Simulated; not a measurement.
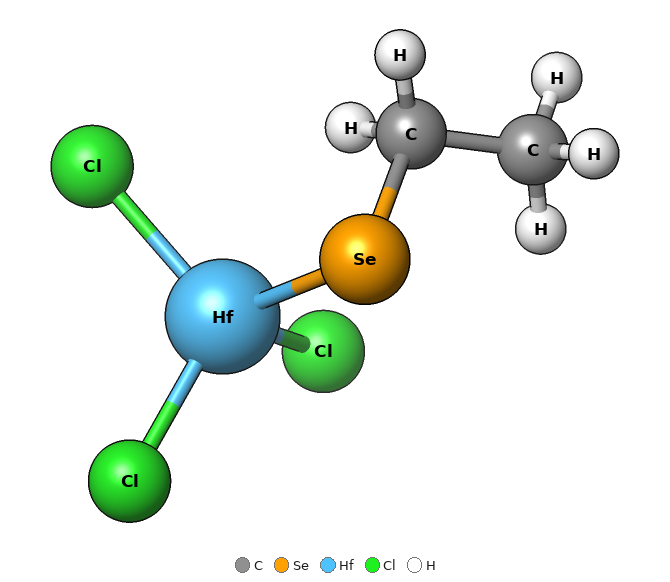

The structure as it stands in the input.

Input:

```yaml
crystal:
  periodic: [false, false, false]
  atoms:
    - {symbol: C, position_ang: [0.270856, -0.721089, 1.779533]}
    - {symbol: C, position_ang: [0.356656, -0.942122, 0.288496]}
    - {symbol: Se, position_ang: [1.658392, 0.296265, -0.567677]}
    - {symbol: Hf, position_ang: [-0.335024, 1.316876, -1.713751]}
    - {symbol: Cl, position_ang: [0.434979, 3.106436, -2.971357]}
    - {symbol: Cl, position_ang: [-1.845677, 2.019768, -0.077931]}
    - {symbol: Cl, position_ang: [-1.351006, -0.286634, -3.072155]}
    - {symbol: H, position_ang: [-0.092935, 0.281635, 2.008645]}
    - {symbol: H, position_ang: [-0.418942, -1.444429, 2.224407]}
    - {symbol: H, position_ang: [1.246899, -0.845417, 2.251105]}
    - {symbol: H, position_ang: [-0.634041, -0.842626, -0.174906]}
    - {symbol: H, position_ang: [0.709842, -1.938684, 0.025580]}
basis:
  gaussian: {orbitals: def2-SVP}
hamiltonian: {xc: {name: revPBE}}
md: {timestep: 1 fs, n_steps: 20, ensemble: nvt_langevin, temperature: 300, initial_velocities: maxwell_boltzmann, friction: 0.01, seed: 945}
```

Command:

```sh
dft run in.yaml --threads 2 --pin off --events-out ev --progress --plain --max-ram 22528MiB --backend cuda --devices 0, --max-vram 18GiB
```

Output (its end):

```
mean field -106354.57947127 eV, -3908.4587058461 hartree, gradient 8.3e-6 eV, S^2 0.000000; 1 other end points of the search recorded, 0 dependent functions left out
the calculation of the forces begins
reference -106354.57956469 eV, -3908.4587092791 hartree; 57, 57 occupied and 114, 114 virtual orbitals, 1851 factors
md step    20: t =    20.00 fs  T =   215.6 K  F+E_penalty+E_count = -106354.57947127 eV  E_kin = 0.334476 eV  (55 SCF iters)
Total energy: -106354.57956469 eV, -3908.4587092791 hartree
Atom 0 at     0.340020    -0.795099     1.738220 Å, force     1.351706    -0.735387     0.655475 eV/Å
Atom 1 at     0.345303    -0.941171     0.236490 Å, force     2.359074    -0.047153     0.673733 eV/Å
Atom 2 at     1.656794     0.335085    -0.542526 Å, force     1.009646     0.314084    -0.135557 eV/Å
Atom 3 at    -0.326087     1.306240    -1.687343 Å, force    -0.514824     0.468399     0.174558 eV/Å
Atom 4 at     0.433571     3.086056    -2.960253 Å, force     0.218272     0.436096    -0.304482 eV/Å
Atom 5 at    -1.891536     2.050007    -0.069489 Å, force    -0.024046     0.003605     0.045905 eV/Å
Atom 6 at    -1.298908    -0.295063    -3.080223 Å, force    -0.228656    -0.440926    -0.333369 eV/Å
Atom 7 at    -0.118372     0.107367     2.068881 Å, force    -0.464401     1.610418     0.217846 eV/Å
Atom 8 at    -0.264098    -1.538662     2.223219 Å, force    -0.787734    -1.250187     0.325974 eV/Å
Atom 9 at     1.355056    -0.873923     2.284543 Å, force    -0.915818     0.135924    -1.113475 eV/Å
Atom 10 at    -0.543420    -0.867367    -0.320989 Å, force    -2.442724     0.401547    -0.455294 eV/Å
Atom 11 at     0.717289    -1.877217    -0.170001 Å, force     0.439504    -0.896419     0.248687 eV/Å
Dipole moment:     0.089629    -0.381724     0.349628 e Å
```

Self-consistency was reached.

Run time: the run behind this (12 atoms in its input) took 36 s (wall time) on one NVIDIA H100 GPU, with 2 threads of AMD EPYC 7R13. The host and GPU were shared, so the time is rough. The program was a development build.
